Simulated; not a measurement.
# MnH2Se2: one geometry, two states, part 2 of 2

An SCF can end in more than one state. Here MnH2Se2, a known structure type filled with other elements, at an estimated volume, is run from each state found earlier: which lies lowest, and what else changes?

DFT, PBE, plane waves, PAW. Earlier steps stand in the parts before.

### 4 State B: the run

input.yaml

```yaml
crystal:
  lattice:
    - [-2.04127948, 3.53558817, 0.0]
    - [-4.08254683, 0.0, 5.57776489]
    - [2.04126734, 3.53558817, 5.57776489]
  atoms:
    - { symbol: Mn, position: [0.0, 0.0, 0.0], spin: 4.5 }
    - { symbol: Mn, position: [0.5, 0.5, 0.5], spin: 4.5 }
    - { symbol: Se, position: [0.126995, 0.206345, 0.539675] }
    - { symbol: Se, position: [0.626995, 0.706345, 0.039675] }
    - { symbol: Se, position: [0.373005, 0.293655, 0.960325] }
    - { symbol: Se, position: [0.873005, 0.793655, 0.460325] }
    - { symbol: H, position: [0.225809, 0.107531, 0.440861] }
    - { symbol: H, position: [0.725809, 0.607531, 0.940861] }
    - { symbol: H, position: [0.274191, 0.392469, 0.059139] }
    - { symbol: H, position: [0.774191, 0.892469, 0.559139] }
  symmetry: { detect: false, time_reversal: true }
kpoints:
  mp_grid: { grid: [5, 5, 5], shift: [0, 0, 0] }
magnetization:
  spin_polarized: true
scf:
  occupations: { method: fermi_dirac }
  lower_state_search: "off"
  max_iter: 200
hamiltonian:
  pseudopotentials: { kind: paw }
  xc: pbe
basis:
  ecutwfc: 420
  fft_grid_basis: typed
output:
  forces: true
  stress: true
  eigenvalues: true
  bader: true
  populations: true
  elf: true
  write_potential: true
  volumetric_format: npy
  dos:
    e_range: [-12, 8]
    de: 0.05
    projected: { site_lists: { H: [H], Mn: [Mn], Se: [Se] } }
checkpoint:
  read: saved_state
```

Output:

```text
Warning: checkpoint.read: basis.xc_grid differs: saved 1, current 2 (points along each axis for each point of the dense box; where the key is left out runs that use forces, runs that use the stress, dielectric runs by a finite field, finite-displacement phonons, runs of phonons.displacement_patterns under a GGA or a meta-GGA, phonons by method: dfpt, dielectric runs by the response, runs on support functions, runs on PAW files under a meta-GGA or a hybrid on one, runs at kind: all_electron or under a hybrid on a GGA, runs under a text's formulas of a gradient, and runs on PAW files that evaluate rPW86 or Becke's exchange or LYP's correlation can take a finer level, which can go by the root key accuracy; a number is taken as typed: the saved number, typed, holds this deck to the state's level, where the deck is accepted there); the SCF iterates at this deck's level from the saved density; a trajectory continued from that state goes on on another energy surface; basis.xc_grid: 1, typed and accepted, keeps it on the saved one
Warning: RAYON_NUM_THREADS=2 ignored (pool sized by the plan → 2); use --threads N
Engine: dft, aarch64-unknown-linux-gnu
Pseudopotentials: kind: paw
Pseudopotential: Mn, paw, valence charge 15, recommended cutoff 420 eV (normal), Mn.paw
Pseudopotential: Se, paw, valence charge 16, recommended cutoff 420 eV (normal), Se.paw
Pseudopotential: H, paw, valence charge 1, recommended cutoff 420 eV (normal), H.paw
Functional definition: PBE
  parameter kappa = 0.804
  parameter beta = 0.06672455060314922
  exchange = pbe_x(kappa = kappa, mu = beta*pi^2/3)
  correlation = pbe_c(beta = beta)
Crystal: 10 atoms, lattice volume = 161.021 Å³
Basis set: ecut = 420 eV, 3171 PW (Γ), exchange–correlation on 60×96×96 points (8 copies of the dense FFT grid, shifted against one another)
Bands: 65, of which v1, the nominal top of the filled ones, is band 49 counted from 1 (48 counted from 0)
Symmetry: 1 space group operations
k-points: 63 of 125 (time reversal used)
Non-local potential: Mn, projectors of the file, l = 0: 3, l = 1: 2, l = 2: 3, l = 3: 1
Non-local potential: Se, projectors of the file, l = 0: 2, l = 1: 2, l = 2: 3, l = 3: 1
Non-local potential: H, projectors of the file, l = 0: 2, l = 1: 1
PAW form: soft (Blöchl's): semilocal exchange-correlation on the pseudo side does not see the compensation charge
PAW one-centre angular grid: Mn, 590 points (default); XC on 64 Gauss nodes
PAW one-centre angular grid: Se, 590 points (default); XC on 64 Gauss nodes
PAW one-centre angular grid: H, 110 points (default); XC on 64 Gauss nodes
Initial density: read from a saved state, or passed on in memory by an earlier SCF of this step, an earlier step, the calling program or the single point that the run made first
Starting moments: Σ|m| = 9 μB on 2 of 10 sites; this step starts from the density that it was given
Initial wavefunctions: pseudopotential atomic-orbital guess
Functional: x = pbe(κ = 0.804, μ = 0.2195149727645171), c = pbe(β = 0.06672455060314922)
iter 1 solved again at ethr=2.99e-6 eV; its pass at ethr=3.10e-3 eV (dr2=2.93e-3 eV) is discarded
SCF iter   1: F=—  HF=-29726.405199 eV  |F-HF|=—  |Δ(HF+E_count)|=         —  Δρ=2.73e-3 (↑2.47e-3 ↓2.73e-3)  dr2=2.82e-3  dr2_m=2.88e-4  M=9.969 μB ∫|m|=9.987 μB  β_m=0.30  ethr=2.99e-6  ⟨swp⟩=2.9  Hψ=46643  notcnv=0
preconditioner: auto → Resta (q_TF=auto, 2.512 Å⁻¹)  ε∞=4.4  [insulator: Δε(μ)=0.412 eV  Ē_g=10.239 eV  σ=0.100 eV  W_gap=0.77  n_scr=46 (ndim 8)  ℏωp=19.0 eV  f_vac=0.061  D(μ)=0.30/eV (n_scr^D=0)  ε∞_Penn≈4.4]
spin=Collinear: Resta preconditioning applied to the charge; magnetization (m = ρ↑ − ρ↓) channel mixes plain (no charge-response kernel on spin).
SCF iter   2: F=—  HF=-29726.472449 eV  |F-HF|=—  |Δ(HF+E_count)|=   6.73e-2  Δρ=1.93e-3 (↑1.76e-3 ↓1.93e-3)  dr2=1.34e-3  dr2_m=1.43e-4  M=9.968 μB ∫|m|=9.987 μB  β_m=0.30  ethr=2.88e-6  ⟨swp⟩=2.0  Hψ=11085  notcnv=0
SCF iter   3: F=—  HF=-29726.544303 eV  |F-HF|=—  |Δ(HF+E_count)|=   7.19e-2  Δρ=3.75e-4 (↑2.68e-4 ↓3.75e-4)  dr2=5.31e-5  dr2_m=1.03e-4  M=9.967 μB ∫|m|=9.985 μB  β_m=1.00  ethr=1.37e-6  ⟨swp⟩=2.0  Hψ=12922  notcnv=0
SCF iter   4: F=—  HF=-29726.547981 eV  |F-HF|=—  |Δ(HF+E_count)|=   3.68e-3  Δρ=4.93e-5 (↑4.93e-5 ↓4.78e-5)  dr2=1.52e-5  dr2_m=2.75e-7  M=9.967 μB ∫|m|=9.985 μB  β_m=1.00  ethr=5.42e-8  ⟨swp⟩=2.0  Hψ=12785  notcnv=0
SCF iter   5: F=—  HF=-29726.548070 eV  |F-HF|=—  |Δ(HF+E_count)|=   8.95e-5  Δρ=1.65e-5 (↑1.61e-5 ↓1.65e-5)  dr2=2.16e-6  dr2_m=3.08e-8  M=9.967 μB ∫|m|=9.985 μB  β_m=1.00  ethr=1.56e-8  ⟨swp⟩=2.0  Hψ=10957  notcnv=0
SCF iter   6: F=—  HF=-29726.548072 eV  |F-HF|=—  |Δ(HF+E_count)|=   1.81e-6  Δρ=1.09e-5 (↑1.09e-5 ↓9.94e-6)  dr2=3.69e-7  dr2_m=2.17e-9  M=9.967 μB ∫|m|=9.985 μB  β_m=0.30  ethr=2.20e-9  ⟨swp⟩=2.0  Hψ=13745  notcnv=0
Mixer restart at iter 6: flushing history
spin-set hold released at iteration 6 (site moments contracting): the magnetisation degrees of freedom join the quasi-Newton model from the next iteration; the mixer history was flushed
SCF iter   7: F=—  HF=-29726.548072 eV  |F-HF|=—  |Δ(HF+E_count)|=   2.58e-7  Δρ=7.51e-6 (↑7.51e-6 ↓7.23e-6)  dr2=2.07e-7  dr2_m=2.35e-9  M=9.967 μB ∫|m|=9.985 μB  β_m=0.65  ethr=1.02e-10  ⟨swp⟩=7.8  Hψ=44565  notcnv=0
SCF iter   8: F=-29726.548073 eV  HF=-29726.548073 eV  |F-HF|=2.02e-8  |Δ(HF+E_count)|=   3.98e-7  Δρ=4.04e-6 (↑2.75e-6 ↓4.04e-6)  dr2=6.72e-8  dr2_m=1.33e-9  M=9.967 μB ∫|m|=9.985 μB  ethr=1.02e-10  ⟨swp⟩=5.4  Hψ=47369  notcnv=0
SCF 1 converged in 8 iterations: F = -29726.548073 eV  dr2 = 6.72e-8
SCF converged after 8 iterations
Magnetization: 9.9666 μB (53.9833 up, 44.0167 down)
Absolute magnetization: 9.9681 μB (∫|ρ↑−ρ↓|, with the PAW one-centre terms)
Spin contamination: 0.0246 ħ² per cell (⟨S²⟩ above its minimum at these occupations)
Per-site moments (μB) at R_I (Å): [(4.4049254680084236, 1.1343747573262994), (4.404925462635349, 1.1343747573262994), (0.0022629038244459886, 0.45470803936837956), (0.002262903586547562, 0.4547080393683794), (0.0022629038058668872, 0.4547080393683797), (0.002262903605449632, 0.4547080393683794), (0.0050730986651546265, 0.45470803936837956), (0.005073099311200163, 0.4547080393683794), (0.005073099289582136, 0.4547080393683797), (0.0050730996310523364, 0.4547080393683794)]
Free energy (F): -29726.548073 eV
Harris-Foulkes:  -29726.548073 eV  (|F-HF|=2.02e-8)
Internal energy: -29726.533791 eV  (E = F + TS)
E sigma→0 (E₀):  -29726.540932 eV
Entropy (-TS):   -0.014282 eV (-1.428 meV/atom)
Fermi energy:    7.916719 eV
--- Per-component energies (eV) ---
  E_band       = -2299.337307
  E_kinetic    = 1157.285751
  E_local      = -15493.210550  (includes V_loc(G=0)·N_el)
  E_nonlocal   = -1870.523532
  E_hartree    = 7189.666088
  E_xc         = -684.016993
  E_vxc        = -734.368789  (∫ρ·V_xc dr)
  E_paw        = -10258.604017  (= ΣΔE_a)
  E_vpaw       = 262.165117  (= ΣTr[D̂ρ^β])
  E_aug_tail   = -0.008322  (compensation charges beyond the density's cutoff)
  E_ewald      = -9767.122215
  E_smearing   = -0.014282  (= −TS)
  E_closure    = 0.000000  (closes the sum)
  Σ components = -29726.548073   (vs F -29726.548073, Δ=0.00e0)
--- Forces (eV/Å), atoms counted from 1 ---
  atom   1  Mn     0.00000020     0.00000015     0.00000020
  atom   2  Mn    -0.00000013    -0.00000012    -0.00000015
  atom   3  Se    -0.00021217    -0.00018808    21.01030130
  atom   4  Se    -0.00021207    -0.00018806    21.01030130
  atom   5  Se     0.00021215     0.00018807   -21.01030134
  atom   6  Se     0.00021208     0.00018806   -21.01030131
  atom   7  H      0.00039691     0.00022032   -20.01454730
  atom   8  H      0.00039703     0.00022035   -20.01454724
  atom   9  H     -0.00039693    -0.00022034    20.01454731
  atom  10  H     -0.00039701    -0.00022034    20.01454729
  max |Σ_I F_I| component: 6.53e-8 eV/Å
--- Stress (GPa, compression-positive) ---
        1.351382      -0.016072      -0.000439
       -0.016072       1.370045      -0.000195
       -0.000438      -0.000195      88.261354
  P = ⅓ Tr σ = 30.3276 GPa (303.276 kbar)
--- Band table (eV; the first three rows and the last of 126) ---
  k-point 0 ↑: bands = ["-74.1819", "-74.1819", "-42.9460", "-42.9448", "-42.9441", "-42.9438", "-42.9100", "-42.9099", "-40.3202", "-40.3200", "-40.3200", "-40.3200", "-40.0822", "-40.0820", "-40.0817", "-40.0817", "-40.0816", "-40.0811", "-40.0810", "-40.0808", "-39.9207", "-39.9207", "-39.9206", "-39.9205", "-39.9205", "-39.9205", "-39.9205", "-39.9203", "-8.2083", "-7.4806", "-7.1582", "-6.7964", "-0.4849", "0.6680", "0.6692", "2.2858", "3.3268", "3.5873", "3.5875", "3.7322", "4.2371", "4.6316", "4.6728", "4.6730", "4.7180", "4.7805", "4.8781", "5.3474", "6.0888", "6.4661", "6.4664", "6.8135", "7.0900", "7.0903", "9.8531", "10.4448", "10.6486", "11.8213", "12.5751", "13.8994", "13.8995", "14.0016", "14.1992", "15.5608", "16.5692"]
  k-point 1 ↑: bands = ["-74.1819", "-74.1819", "-42.9459", "-42.9449", "-42.9441", "-42.9438", "-42.9100", "-42.9099", "-40.3202", "-40.3201", "-40.3200", "-40.3200", "-40.0821", "-40.0820", "-40.0818", "-40.0817", "-40.0815", "-40.0811", "-40.0811", "-40.0808", "-39.9207", "-39.9206", "-39.9206", "-39.9205", "-39.9205", "-39.9205", "-39.9205", "-39.9203", "-8.1450", "-7.5650", "-7.1203", "-6.8391", "-0.3703", "0.3582", "1.0361", "2.1612", "3.4439", "3.6076", "3.6422", "3.7344", "4.3379", "4.6062", "4.6444", "4.6628", "4.6741", "4.7012", "4.9481", "5.5204", "5.8568", "5.9262", "6.3759", "6.8585", "7.0811", "7.1249", "10.3667", "10.3674", "10.9277", "12.0351", "13.0035", "13.1930", "13.7920", "14.1900", "14.1928", "15.3228", "15.9690"]
  k-point 2 ↑: bands = ["-74.1819", "-74.1819", "-42.9456", "-42.9452", "-42.9440", "-42.9439", "-42.9100", "-42.9099", "-40.3201", "-40.3201", "-40.3200", "-40.3200", "-40.0819", "-40.0819", "-40.0819", "-40.0818", "-40.0814", "-40.0813", "-40.0809", "-40.0809", "-39.9206", "-39.9206", "-39.9206", "-39.9206", "-39.9206", "-39.9205", "-39.9204", "-39.9204", "-7.9759", "-7.7576", "-7.0404", "-6.9377", "-0.1153", "0.1284", "1.4157", "1.8245", "3.6607", "3.7157", "3.7240", "3.8172", "4.2965", "4.3158", "4.5734", "4.5860", "4.6696", "4.6786", "5.2299", "5.3806", "5.8296", "5.9317", "6.1369", "6.5988", "6.9605", "7.0458", "10.3702", "10.7834", "11.7859", "12.1525", "12.9184", "13.1573", "13.4645", "14.6534", "14.7841", "14.9589", "14.9985"]
  k-point 62 ↓: bands = ["-69.3993", "-69.3992", "-40.3048", "-40.3048", "-40.3047", "-40.3047", "-40.0651", "-40.0649", "-40.0648", "-40.0647", "-40.0645", "-40.0644", "-40.0643", "-40.0639", "-39.8978", "-39.8977", "-39.8977", "-39.8977", "-39.8977", "-39.8976", "-39.8976", "-39.8976", "-38.2528", "-38.2526", "-38.2522", "-38.2513", "-38.2126", "-38.2124", "-7.5107", "-7.2770", "-7.1074", "-6.9972", "0.5186", "1.1602", "1.4178", "1.4744", "3.1897", "4.2711", "4.3863", "4.4595", "4.6794", "5.1254", "5.2939", "5.4888", "8.6952", "8.7724", "8.8813", "8.9024", "8.9496", "9.0421", "9.4930", "9.4962", "9.5317", "9.6647", "11.8996", "12.1608", "13.1565", "13.6754", "13.7097", "13.7530", "14.0984", "14.5878", "15.0002", "15.2761", "15.9469"]
--- Löwdin populations: 10 sites ---
  site symbol       q [e]    m [muB]
     0     Mn     13.9472     4.6229
     1     Mn     13.9472     4.6229
     2     Se     16.4968     0.1541
     3     Se     16.4968     0.1541
     4     Se     16.4968     0.1541
     5     Se     16.4968     0.1541
     6      H      0.8700     0.0061
     7      H      0.8700     0.0061
     8      H      0.8700     0.0061
     9      H      0.8700     0.0061
  spilling = 0.006513 (of n_electrons = 98.000000)
--- Bader charges: 10 sites ---
  site symbol  charge [e]  shift [e]    m [muB]
     0     Mn      1.1269     0.0009     4.5540
     1     Mn      1.1269     0.0009     4.5540
     2     Se     -0.3424     0.0071     0.1937
     3     Se     -0.3424     0.0071     0.1937
     4     Se     -0.3424     0.0071     0.1937
     5     Se     -0.3424     0.0071     0.1937
     6      H     -0.2210     0.0066     0.0209
     7      H     -0.2211     0.0066     0.0209
     8      H     -0.2210     0.0066     0.0209
     9      H     -0.2210     0.0066     0.0209
  estimated error of the sums over rays = 4.6e-4 e
```

Run time: 3.9 min. Hardware: 2 threads of an Arm CPU, shared host; peak memory 1 GiB.

### 5 State B: levels and charges

Counts of states in windows (eV from the Fermi level; tetrahedra), total and projected:

```
from    to  total    up  down  Mn s  Mn d  Se p
-9.0  -8.0   0.15  0.15  0.01  0.03  0.00  0.09
-8.0  -7.0   3.55  1.89  1.65  0.34  0.06  2.27
-7.0  -6.0   3.75  1.81  1.93  0.04  0.30  2.17
-6.0  -5.0   0.83  0.42  0.41  0.05  0.05  0.49
-5.0  -4.0   4.56  3.76  0.81  0.26  1.78  2.42
-4.0  -3.0   9.70  6.58  3.11  0.16  4.77  4.50
-3.0  -2.0   6.65  3.19  3.45  0.07  2.23  4.16
-2.0  -1.0   3.36  2.73  0.63  0.01  1.12  2.05
-1.0   0.0   1.46  1.46  0.00  0.00  0.41  1.02
 0.0   1.0   2.76  0.00  2.76  0.03  2.48  0.06
 1.0   2.0   7.04  0.00  7.04  0.03  6.13  0.56
 2.0   3.0   0.89  0.66  0.23  0.28  0.16  0.16
 3.0   4.0   2.59  1.81  0.78  0.90  0.03  0.43
```

On the mesh the valence top lies at -0.20 eV and the conduction bottom at 0.20 eV on this scale.

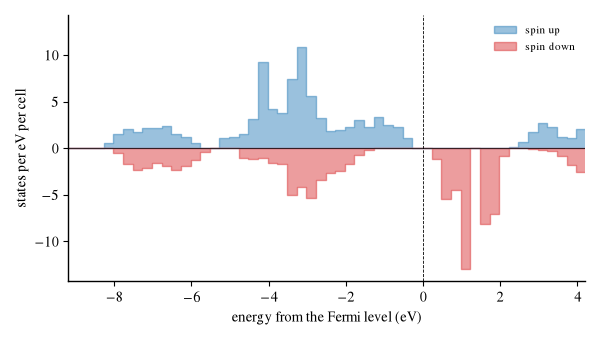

Density of states by spin, in bins of 0.25 eV.

By element, from the tables in the log (a charge is positive for electrons lost): Löwdin charges also hold the electrons that the projection spills.

```
element  atoms  Bader charge (e)  Bader volume (Å³)  Löwdin charge (e)  Bader moment, size (μB)
     Mn      2             +1.13               13.9              +1.05                     4.55
     Se      4             -0.34               28.3              -0.50                     0.19
      H      4             -0.22                5.1              +0.13                     0.02
```

The Löwdin projection spills 0.7 % of the electrons and depends on the orbitals chosen; where it disagrees with Bader's partition, neither is an observable.

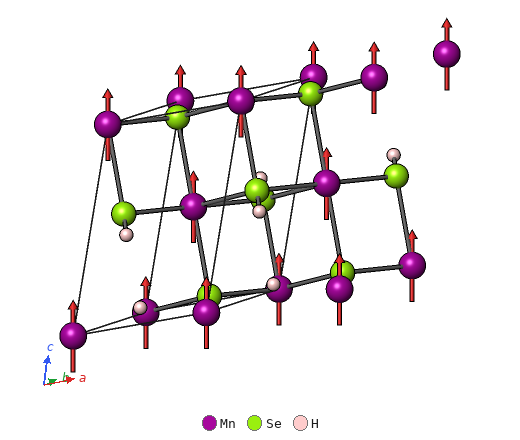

Site moments over 0.3 μB, as arrows (short ones can be hidden in their spheres; values hang on how the density is shared out, so they can differ from the log's spheres): up red, down blue; without spin-orbit coupling their axis is free, so they are drawn up the page.

### 6 Results

This closing draws on all 2 parts.

```
state  free energy (meV/atom)  largest site moment (μB)  size of the net moment (μB/cell)  gap (eV)  pressure (GPa)  largest force (eV/Å)  SCF cycles
    A                     0.0                      4.37                              0.00      0.81            30.1                 21.06           8
    B                     4.9                      4.41                              9.97      0.40            30.3                 21.01           8
```

**Reading.** State A lies lowest, 4.9 meV per atom under state B. The atoms are far from rest (forces to 21.1 eV/Å), so order and character hold for this geometry alone. Every run converged, so convergence alone does not show that a state is the lowest.

Caveats: a band edge lies within two smearing widths of the Fermi level; atoms or cell far from equilibrium.
